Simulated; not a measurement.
C₈H₁₈N₂O₄Zr

```xyz
33

Zr   -0.1282    0.0482   -0.0675
N    -0.3637   -0.3915    1.9015
C     0.1101    0.7335    2.6890
C    -0.8745   -1.4970    2.6769
H    -0.6985    1.1915    3.3092
H     0.5028    1.5457    2.0302
H     0.9451    0.4504    3.3763
H    -1.2061   -2.3098    2.0032
H    -0.0984   -1.9099    3.3676
H    -1.7415   -1.1913    3.3118
N     1.9135    0.0948   -0.2594
C     2.4832    0.6737   -1.4632
C     2.9216   -0.3090    0.7007
H     3.1054    1.5747   -1.2403
H     1.6860    0.9883   -2.1701
H     3.1356   -0.0534   -2.0055
H     2.4496   -0.7532    1.5997
H     3.6142   -1.0744    0.2717
H     3.5585    0.5502    1.0292
O    -2.2070    0.9832   -0.5602
C    -1.6603    2.1275   -0.6255
C    -2.4426    3.3548   -1.0083
O    -0.3916    2.2283   -0.3838
H    -3.5251    3.1888   -0.8625
H    -2.2581    3.5680   -2.0821
H    -2.0919    4.2311   -0.4315
O    -0.7972   -2.0955   -0.3801
C    -0.7790   -1.9437   -1.6506
C    -1.1362   -3.0790   -2.5697
O    -0.4143   -0.8077   -2.1206
H    -1.9043   -3.7230   -2.1037
H    -0.2297   -3.6978   -2.7343
H    -1.4776   -2.6964   -3.5482
```

Geometry: PBE-D4/def2-SVP; core potentials replace the inner electrons of Zr.

Level of theory: RKS PBE0-D4/def2-TZVP.

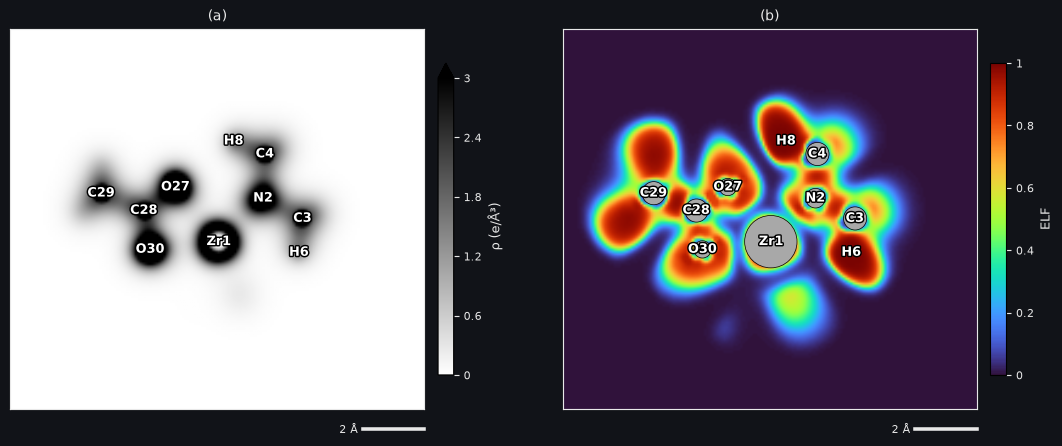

Figure 1. (a) electron density; (b) electron localisation function on the plane of atoms N2, Zr1 and C28. Grey discs cover the atomic cores in the ELF map.

> Describe what can be read from this map.

The section cuts through Zr, N, C, H and O sites. C–O (1.28 Å): ρ at the midpoint is about 2.9 e/Å³; the ELF peaks at about 0.85 between the atoms; a polar covalent bond. C–N (1.44 Å): ρ is about 1.9 e/Å³ halfway; the ELF peaks at about 0.90 between the atoms: localised, covalent bonding. C–C (1.50 Å): the density is about 1.8 e/Å³ at the midpoint; the ELF peaks at about 0.95 between the atoms: localised, covalent bonding. Zr–N (2.03 Å): ρ at the midpoint is about 0.84 e/Å³; the ELF peaks at about 0.90 in the valence shell of N, 0.6 Å from its nucleus, and is about 0.30 at the midpoint. Zr–O (2.24 Å): ρ at the midpoint is about 0.47 e/Å³; the ELF peaks at about 0.90 in the valence shell of O, 0.6 Å from its nucleus, and drops to about 0.15 between the two atoms.

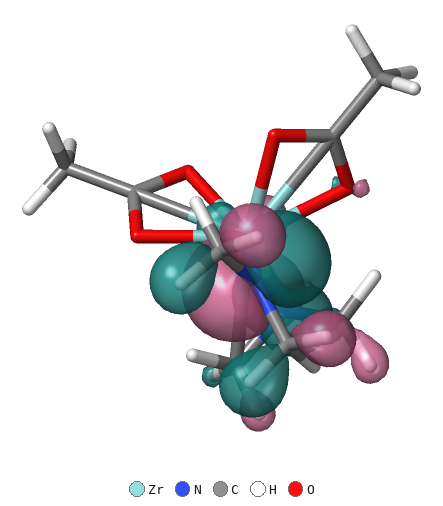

Figure 2. The HOMO at ±0.1 Å⁻³ᐟ² (teal and pink are the two phases), seen at a tilt.

> What is the character of this orbital?

By Hirshfeld shares it lies mainly on N11 (about 40 %), Zr1 (about 15 %), N2 (about 10 %) and C13 (about 5 %). Its energy is −6.12 eV.

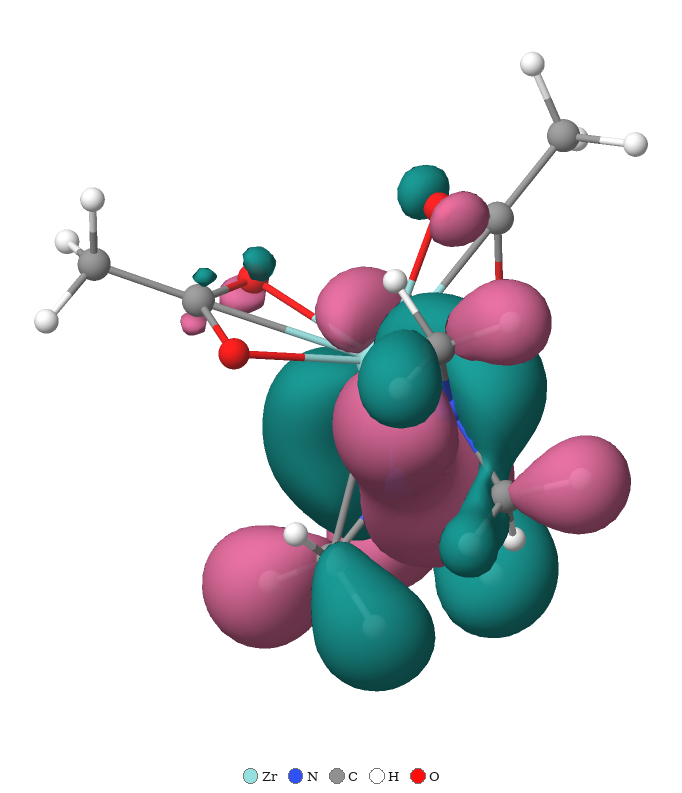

Figure 3. The HOMO−1 at ±0.06 Å⁻³ᐟ² (teal and pink are the two phases), seen across its widest extent.

> Describe this orbital and give its energy.

It lies mainly on N2 (about 35 %), Zr1 (about 15 %), N11 (about 10 %) and C3 (about 5 %). Its energy is −6.37 eV.

The PBE0-D4/def2-TZVP single point behind this (33 atoms in its input) needed 3.9 s of wall time on one NVIDIA H100 GPU, with 2 threads of AMD EPYC 7R13. Command: `dft run in.yaml --threads 2 --pin off --events-out ev --progress --plain --max-ram 22528MiB --backend cuda --devices 0, --max-vram 18GiB`. The host and GPU were shared, and the program was a development build.
